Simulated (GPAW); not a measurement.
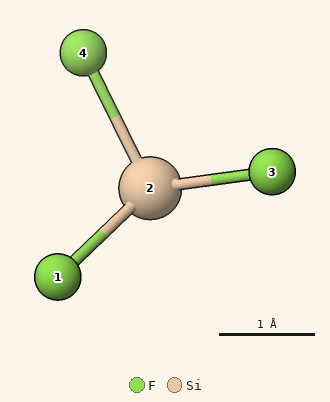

The input geometry (ball-and-stick view, seen at a tilt; atoms are numbered from 1 in the order of the input). Bond lengths as drawn: F–Si 1.59 Å.

## Property calculation, with input and output: SiF3

System: SiF3, multiplicity 2, SMILES F[Si](F)F.
Method: RPBE/dzp, UKS, scalar-relativistic datasets (GPAW 26.7.0).

The geometry comes from this level: GFN2-xTB.

**Log**
```
__  _  _
 | _ |_)|_||  |
 |__||  | ||/\| - 26.7.0

units:  Angstrom and eV
cores:  1
OpenMP: False

Versions:
  Python: 3.12.14
  ASE:    3.29.0
  Numpy:  2.5.5
  Scipy:  1.18.1
  Libxc:  7.0.0

Input parameters:
  mode=LCAO(),
  basis={'default': 'dzp'},
  h=0.2,
  maxiter=100,
  occupations=Occupations(name='fermi-dirac', width=0.02, fixmagmom=True),
  symmetry=Symmetry(point_group=False, time_reversal=False),
  xc=XC(name='RPBE')
        .-------------------------.
       /|                         |
      / |                         |
     /  |                         |
    /   |                         |
   /    |                         |
  /     |                         |
 *      |                         |
 |      |                         |
 |      |          F              |
 |      |        Si F             |
 |      |                         |
 |      |      F                  |
 |      .-------------------------.
 |     /                         /
 |    /                         /
 |   /                         /
 |  /                         /
 | /                         /
 |/                         /
 *-------------------------*

Atoms  # Å, Bohr magnetons
|   | symbol |        x |        y |        z |    initial magnetic moments |
|---|--------|----------|----------|----------|-----------------------------|
| 0 |      F | 6.250640 | 4.880120 | 6.360070 | ( 0.0000,  0.0000,  0.2500) |
| 1 |     Si | 5.137510 | 5.633150 | 5.509900 | ( 0.0000,  0.0000,  0.2500) |
| 2 |      F | 4.500000 | 4.500000 | 4.594190 | ( 0.0000,  0.0000,  0.2500) |
| 3 |      F | 5.962850 | 6.543130 | 4.500000 | ( 0.0000,  0.0000,  0.2500) |

Unit cell  # Å
| periodic |         x |         y |         z |   lengths |    angles |
|----------|-----------|-----------|-----------|-----------|-----------|
|       no | 10.750640 |  0.000000 |  0.000000 | 10.750640 | 90.000000 |
|       no |  0.000000 | 11.043130 |  0.000000 | 11.043130 | 90.000000 |
|       no |  0.000000 |  0.000000 | 10.860070 | 10.860070 | 90.000000 |

Number of symmetries: 1
Symmetry operations  # r_c * U_cc + t_c -> r_c
|   | kind |            matrix            |
|---|------|------------------------------|
| 0 |  E   |  1, 0, 0,  0, 1, 0,  0, 0, 1 |

BZ-sampling:
  Number of BZ points: 1
  Number of IBZ points: 1

  Monkhorst-Pack size: [1, 1, 1]
  Monkhorst-Pack shift: [0, 0, 0]

K-points  # in reciprocal-cell coordinates
|   |                                coordinates |     weight |
|---|--------------------------------------------|------------|
| 0 | (  0.00000000,   0.00000000,   0.00000000) | 1.00000000 |

basis functions: 52
Spin-components: 2 (collinear spins)
Bands:           16
Projectors:      20
Spin-degeneracy: 1
Datatype:        <class 'float'>

  Storage: CPU
  Wave functions: 13_312 bytes (13_312 per core)

Parallelization:
  kpt:    1
  domain: 1
  band:   1

Density:
  Valence electrons: 25.0
  Components: 2
  Grid points: [52 56 56]
  Charge: 0.0  # |e|

Potential:
  Grid points: [52 56 56]

species:
  F:
    name:    Fluorine
    Z:       9.0
    valence: 7
    core:    2
    charge:  0.0  # [|e|]
    file:    F.RPBE.gz
    compensation charges:
      type: gauss
      rc: 0.20  # [Å]
      lmax: 2
    cutoffs:
      filter: 1.14  # [Å]
      core: 0.74  # [Å]
    projectors
    | kind |    occ | energy [eV] | rcut [Å] |
    |------|--------|-------------|----------|
    |   2s |  2.000 |     -29.979 |    0.635 |
    |   2p |  5.000 |     -11.057 |    0.635 |
    |    s |        |      -2.768 |    0.635 |
    |    p |        |      16.154 |    0.635 |
    |    d |        |       0.000 |    0.635 |

    LCAO basis set for F:
      Name: dzp
      File: F.dzp.basis.gz
      Number of radial functions: 5
      Number of spherical harmonics: 13
        l=0, rc=3.8594 Bohr: 2s-sz confined orbital
        l=1, rc=4.8750 Bohr: 2p-sz confined orbital
        l=0, rc=2.0156 Bohr: 2s-dz split-valence wave
        l=1, rc=2.6094 Bohr: 2p-dz split-valence wave
        l=2, rc=4.8750 Bohr: d-type Gaussian polarization
      Number of RI-basis functions 0

  Si:
    name:    Silicon
    Z:       14.0
    valence: 4
    core:    10
    charge:  0.0  # [|e|]
    file:    Si.RPBE.gz
    compensation charges:
      type: gauss
      rc: 0.33  # [Å]
      lmax: 2
    cutoffs:
      filter: 1.86  # [Å]
      core: 2.06  # [Å]
    projectors
    | kind |    occ | energy [eV] | rcut [Å] |
    |------|--------|-------------|----------|
    |   3s |  2.000 |     -10.793 |    1.058 |
    |   3p |  2.000 |      -4.075 |    1.058 |
    |    s |        |      16.418 |    1.058 |
    |    p |        |      23.136 |    1.058 |
    |    d |        |       0.000 |    1.058 |

    LCAO basis set for Si:
      Name: dzp
      File: Si.dzp.basis.gz
      Number of radial functions: 5
      Number of spherical harmonics: 13
        l=0, rc=6.8594 Bohr: 3s-sz confined orbital
        l=1, rc=9.0625 Bohr: 3p-sz confined orbital
        l=0, rc=3.8906 Bohr: 3s-dz split-valence wave
        l=1, rc=5.2344 Bohr: 3p-dz split-valence wave
        l=2, rc=9.0625 Bohr: d-type Gaussian polarization
      Number of RI-basis functions 0

Reference energy: -16038.929055  # eV

eigensolver:
  <gpaw.new.lcao.eigensolver.LCAOEigensolver object at 0x7f0f81d71790>
density mixing:
  MSR1-Mixer
  Pratt-step length: 0.05
  Maximum mixing coefficient: 0.75
  Old densities: 10
  SVD Regularization: 0.005
  Good broyden scale: 1.0
  Trust region scale: 1.0
  Backstep threshold: 4.0
  History deletion threshold: 6.0
  Fourier metric: weight=20.0, sigma=0.015

occupation numbers:
  Fixed magnetic moment: 1.000
  Fermi-Dirac:
    width: 0.0200  # eV

FastPoissonSolver using
    Stencil: 6*3+1=19 point O(h^6) finite-difference Laplacian
    FFT axes: []
    FST axes: [np.int64(0), np.int64(1), np.int64(2)]

xc functional:
  name: RPBE with 2 nearest neighbor stencil
interpolation: tri-quintic # 5. degree polynomial

        .-------------------------.
       /|                         |
      / |                         |
     /  |                         |
    /   |                         |
   /    |                         |
  /     |                         |
 *      |                         |
 |      |                         |
 |      |          F              |
 |      |        Si F             |
 |      |                         |
 |      |      F                  |
 |      .-------------------------.
 |     /                         /
 |    /                         /
 |   /                         /
 |  /                         /
 | /                         /
 |/                         /
 *-------------------------*

Atoms  # Å, Bohr magnetons
|   | symbol |        x |        y |        z |    initial magnetic moments |
|---|--------|----------|----------|----------|-----------------------------|
| 0 |      F | 6.250640 | 4.880120 | 6.360070 | ( 0.0000,  0.0000,  0.2500) |
| 1 |     Si | 5.137510 | 5.633150 | 5.509900 | ( 0.0000,  0.0000,  0.2500) |
| 2 |      F | 4.500000 | 4.500000 | 4.594190 | ( 0.0000,  0.0000,  0.2500) |
| 3 |      F | 5.962850 | 6.543130 | 4.500000 | ( 0.0000,  0.0000,  0.2500) |

Unit cell  # Å
| periodic |         x |         y |         z |   lengths |    angles |
|----------|-----------|-----------|-----------|-----------|-----------|
|       no | 10.750640 |  0.000000 |  0.000000 | 10.750640 | 90.000000 |
|       no |  0.000000 | 11.043130 |  0.000000 | 11.043130 | 90.000000 |
|       no |  0.000000 |  0.000000 | 10.860070 | 10.860070 | 90.000000 |

Number of symmetries: 1
Symmetry operations  # r_c * U_cc + t_c -> r_c
|   | kind |            matrix            |
|---|------|------------------------------|
| 0 |  E   |  1, 0, 0,  0, 1, 0,  0, 0, 1 |

BZ-sampling:
  Number of BZ points: 1
  Number of IBZ points: 1

  Monkhorst-Pack size: [1, 1, 1]
  Monkhorst-Pack shift: [0, 0, 0]

K-points  # in reciprocal-cell coordinates
|   |                                coordinates |     weight |
|---|--------------------------------------------|------------|
| 0 | (  0.00000000,   0.00000000,   0.00000000) | 1.00000000 |

basis functions: 52
Spin-components: 2 (collinear spins)
Bands:           16
Projectors:      20
Spin-degeneracy: 1
Datatype:        <class 'float'>

  Storage: CPU
  Wave functions: 13_312 bytes (13_312 per core)

Parallelization:
  kpt:    1
  domain: 1
  band:   1

Density:
  Valence electrons: 25.0
  Components: 2
  Grid points: [52 56 56]
  Charge: 0.0  # |e|

Potential:
  Grid points: [52 56 56]

species:
  F:
    name:    Fluorine
    Z:       9.0
    valence: 7
    core:    2
    charge:  0.0  # [|e|]
    file:    F.RPBE.gz
    compensation charges:
      type: gauss
      rc: 0.20  # [Å]
      lmax: 2
    cutoffs:
      filter: 1.14  # [Å]
      core: 0.74  # [Å]
    projectors
    | kind |    occ | energy [eV] | rcut [Å] |
    |------|--------|-------------|----------|
    |   2s |  2.000 |     -29.979 |    0.635 |
    |   2p |  5.000 |     -11.057 |    0.635 |
    |    s |        |      -2.768 |    0.635 |
    |    p |        |      16.154 |    0.635 |
    |    d |        |       0.000 |    0.635 |

    LCAO basis set for F:
      Name: dzp
      File: F.dzp.basis.gz
      Number of radial functions: 5
      Number of spherical harmonics: 13
        l=0, rc=3.8594 Bohr: 2s-sz confined orbital
        l=1, rc=4.8750 Bohr: 2p-sz confined orbital
        l=0, rc=2.0156 Bohr: 2s-dz split-valence wave
        l=1, rc=2.6094 Bohr: 2p-dz split-valence wave
        l=2, rc=4.8750 Bohr: d-type Gaussian polarization
      Number of RI-basis functions 0

  Si:
    name:    Silicon
    Z:       14.0
    valence: 4
    core:    10
    charge:  0.0  # [|e|]
    file:    Si.RPBE.gz
    compensation charges:
      type: gauss
      rc: 0.33  # [Å]
      lmax: 2
    cutoffs:
      filter: 1.86  # [Å]
      core: 2.06  # [Å]
    projectors
    | kind |    occ | energy [eV] | rcut [Å] |
    |------|--------|-------------|----------|
    |   3s |  2.000 |     -10.793 |    1.058 |
    |   3p |  2.000 |      -4.075 |    1.058 |
    |    s |        |      16.418 |    1.058 |
    |    p |        |      23.136 |    1.058 |
    |    d |        |       0.000 |    1.058 |

    LCAO basis set for Si:
      Name: dzp
      File: Si.dzp.basis.gz
      Number of radial functions: 5
      Number of spherical harmonics: 13
        l=0, rc=6.8594 Bohr: 3s-sz confined orbital
        l=1, rc=9.0625 Bohr: 3p-sz confined orbital
        l=0, rc=3.8906 Bohr: 3s-dz split-valence wave
        l=1, rc=5.2344 Bohr: 3p-dz split-valence wave
        l=2, rc=9.0625 Bohr: d-type Gaussian polarization
      Number of RI-basis functions 0

Reference energy: -16038.929055  # eV

eigensolver:
  <gpaw.new.lcao.eigensolver.LCAOEigensolver object at 0x7f0f81c1b260>
density mixing:
  MSR1-Mixer
  Pratt-step length: 0.05
  Maximum mixing coefficient: 0.75
  Old densities: 10
  SVD Regularization: 0.005
  Good broyden scale: 1.0
  Trust region scale: 1.0
  Backstep threshold: 4.0
  History deletion threshold: 6.0
  Fourier metric: weight=20.0, sigma=0.015

occupation numbers:
  Fixed magnetic moment: 1.000
  Fermi-Dirac:
    width: 0.0200  # eV

FastPoissonSolver using
    Stencil: 6*3+1=19 point O(h^6) finite-difference Laplacian
    FFT axes: []
    FST axes: [np.int64(0), np.int64(1), np.int64(2)]

xc functional:
  name: RPBE with 2 nearest neighbor stencil
interpolation: tri-quintic # 5. degree polynomial

Initialization done in: 6.438 s

convergence criteria:
- Maximum [total energy] change in last 3 cyles: 0.0005 eV / valence electron
- Maximum integral of absolute [dens]ity change: 0.0001 electrons / valence electron
- Maximum integral of absolute [eigenst]ate change: 4e-08 eV^2 / valence electron
maximum number of iterations: 100

SCF iterations
|iter     |     time |      energy | eigst |  dens |  magmom |
|---------|----------|-------------|-------|-------|---------|
|iter:   1| 00:00:06 |  -17.385163 |      c|       |  +0.9984|
|iter:   2| 00:00:08 |  -17.142838 |      c| -0.86 |  +0.9984|
|iter:   3| 00:00:09 |  -16.690299 |      c| -0.90 |  +0.9994|
|iter:   4| 00:00:11 |  -16.771962 |      c| -1.39 |  +0.9997|
|iter:   5| 00:00:13 |  -16.802490 |      c| -1.68 |  +1.0000|
|iter:   6| 00:00:15 |  -16.802825 |      c| -2.66 |  +1.0000|
|iter:   7| 00:00:16 |  -16.802861c|      c| -3.14 |  +1.0000|
|iter:   8| 00:00:18 |  -16.802863c|      c| -3.77 |  +1.0000|
|iter:   9| 00:00:19 |  -16.802863c|      c| -4.27c|  +1.0000|

Converged in 9 steps
SCF loop duration: 12.967 s (1.441 s/step)
Energy contributions relative to reference atoms: (reference = -16038.929055)

Energy contributions:
  Kinetic:          35.728604
  Coulomb:         -31.393208
  Zero:              1.169063
  External:          0.000000
  Xc:              -22.307322
  Entropy:          -0.000000
  Spinorbit:         0.000000
  ----------------------------
  Free energy:     -16.802863
  Extrapolated:    -16.802863

dipole moment: (-0.208678, 0.155557, 0.171976)  # |e|*Ang

Total magnetic moment: (0.000000, 0.000000, 0.999998)

Local magnetic moments
|        x |        y |        z |
|----------|----------|----------|
| 0.000000 | 0.000000 | 0.059072 |  # F    0
| 0.000000 | 0.000000 | 0.309333 |  # Si   1
| 0.000000 | 0.000000 | 0.059127 |  # F    2
| 0.000000 | 0.000000 | 0.059060 |  # F    3

Fermi levels: -2.077, -5.364
Eigenvalues  # (at kpt = [0.000, 0.000, 0.000])
| band index |      eig [eV] | occ [0-1] |      eig [eV] | occ [0-1] |
|------------|---------------|-----------|---------------|-----------|
|          0 |       -30.722 |     1.000 |       -30.584 |     1.000 |
|        ... |               |           |               |           |
|          5 |       -12.224 |     1.000 |       -12.046 |     1.000 |
|          6 |       -11.544 |     1.000 |       -11.254 |     1.000 |
|          7 |       -10.752 |     1.000 |       -10.637 |     1.000 |
|          8 |       -10.751 |     1.000 |       -10.636 |     1.000 |
|          9 |       -10.020 |     1.000 |        -9.921 |     1.000 |
|         10 |       -10.016 |     1.000 |        -9.917 |     1.000 |
|         11 |        -9.577 |     1.000 |        -9.523 |     1.000 |
|         12 |        -6.430 |     1.000 |        -4.214 |     0.000 |
|         13 |         0.252 |     0.000 |         1.138 |     0.000 |
|         14 |         0.264 |     0.000 |         1.149 |     0.000 |
|         15 |         2.532 |     0.000 |         2.780 |     0.000 |

Gap: 4.466 eV
Transition (v -> c):
  (s=1, k=0, n=12, [0.00, 0.00, 0.00]) -> (s=0, k=0, n=13, [0.00, 0.00, 0.00])
No difference between direct/indirect transitions
vacuum-level: 0.000  # V
Energy = -16.80286 eV

Forces  # eV/Ang
|        x |        y |        z |
|----------|----------|----------|
|  1.18896 | -0.81301 |  1.43058 |  # F    0
| -0.82870 |  0.62289 |  0.68889 |  # Si   1
| -1.18370 | -1.32113 | -1.05926 |  # F    2
|  0.78552 |  1.52124 | -1.11999 |  # F    3

Force computation time: 0.210  # s
Forces (eV/Ang)
F     1.1890   -0.8130    1.4306
Si   -0.8287    0.6229    0.6889
F    -1.1837   -1.3211   -1.0593
F     0.7855    1.5212   -1.1200
Dipole: 1.498 D
```

This output came from the following input.

**Input (calc.py)**
```python
import numpy as np
from ase.io import read
from ase.units import Debye
from gpaw import GPAW

# Geometry
molecule = read('molecule.xyz')
molecule.center(vacuum=4.5)
molecule.set_initial_magnetic_moments([0.25, 0.25, 0.25, 0.25])

# Ground state
calc = GPAW(mode='lcao',
            basis='dzp',
            h=0.2,
            xc='RPBE',
            occupations={'name': 'fermi-dirac', 'width': 0.02, 'fixmagmom': True},
            maxiter=100,
            symmetry='off',
            txt='-')
molecule.calc = calc

energy = molecule.get_potential_energy()
print(f'Energy = {energy:.5f} eV')
forces = molecule.get_forces()
print('Forces (eV/Ang)')
for symbol, f in zip(molecule.symbols, forces):
    print(f'{symbol:2} {f[0]:9.4f} {f[1]:9.4f} {f[2]:9.4f}')
dipole = molecule.get_dipole_moment() / Debye
print(f'Dipole: {np.linalg.norm(dipole):.3f} D')
```

**File molecule.xyz**
```
4

F      0.787890    -0.508980     1.119030
Si    -0.325240     0.244050     0.268860
F     -0.962750    -0.889100    -0.646850
F      0.500100     1.154030    -0.741040
```

Launched with:
```bash
python3 calc.py
```

**Results in brief**

| quantity | value |
| --- | --- |
| outcome | converged |
| energy relative to the program's reference atoms | −16.8029 eV |
| basis functions | 52 |
| largest force | 2.066 eV/Å |
| dipole moment | 1.50 D |
| hardware | 1 thread of Intel Xeon @ 2.70GHz, 189 GiB of memory available, shared host |
| wall time | 21 s |
| peak memory | 0.61 GiB |
